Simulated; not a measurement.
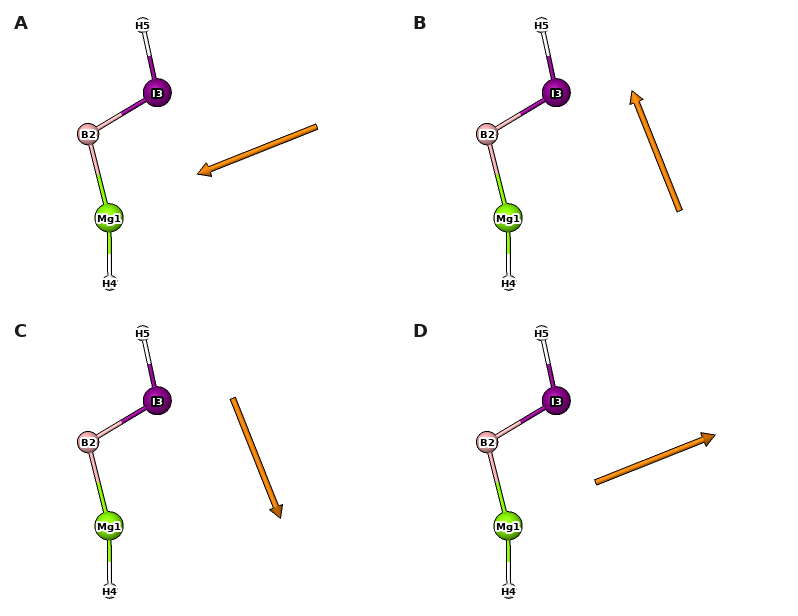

The same molecule four times, each with an arrow. Computed geometry: PBE-D4/def2-SVP optimisation. No frequency run is at hand to confirm it as a minimum. Method: RKS PBE-D4/def2-SVP, core potentials on I.

### Which arrow points along the dipole moment, from the negative to the positive end?

D. The dipole moment is 2.20 D; it points from the side of H4 to the side of H5 (the outermost atoms at the two ends).

The run behind this (5 atoms in its input) took 16 s of wall time on 2 threads of Arm Neoverse V2. The host was shared, and the program was a development build.
